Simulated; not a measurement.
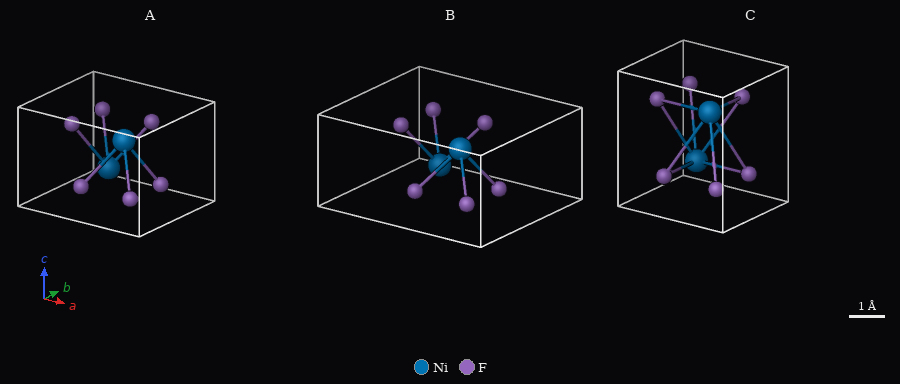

3 geometries from one relaxation of crystalline NiF$_{3}$ (built on the Ni3Sn (D0_19)_194 type) (coarse preliminary run), in shuffled order. Style: ball-and-stick. Shown: the cell of the calculation, slightly off an axis.

Case: Ni3Sn (D0_19) type (P6_3/mmc, No. 194).

Computed with DFT PBE, scalar-relativistic, plane waves, PAW. Settings: plane-wave cutoff 420 eV; k-point mesh 6 × 6 × 4; occupations gaussian; smearing width 0.1 eV; collinear spin; cell and atoms relaxed; force threshold 0.04 eV/Å; at most 70 steps.

Put them in the order of the run, from the start to the converged end.

C, A, B. They are steps 0, 9, 32, at +6.568 eV per cell of the calculation, +2.524 eV per cell of the calculation relative to the last. The largest moves relative to the cell, 0.81 Å, are those of F atoms. Ni stays in place. Cell: a = b 4.968 → 7.706 Å (+55.1 %), c 3.988 → 2.707 Å (−32.1 %). Volume +63.3 %. Among the contacts that change: F–Ni 2.484 → 3.937 Å, F–Ni 2.455 → 1.958 Å. The space group stays P6_3/mmc (No. 194). Over 25 accepted moves (32 points after the start) the energy falls by 6.568 eV per cell of the calculation. Largest force component: 1.1 eV/Å at the start, 0.005 eV/Å at the end. The pressure goes from −10.10 to 0.21 GPa. The line search rejected the trial step at point 8 of the run. At 6 points the geometry stayed and the basis and grid were re-selected for the new cell (energy shift of 0.720 eV per cell of the calculation at most each time). Cost: 11 min on 1 thread of Arm Neoverse V1, on a shared host, peak memory 0.55 GiB.

Limits of the set-up: the k-point mesh is coarse for a cell with partly filled bands.
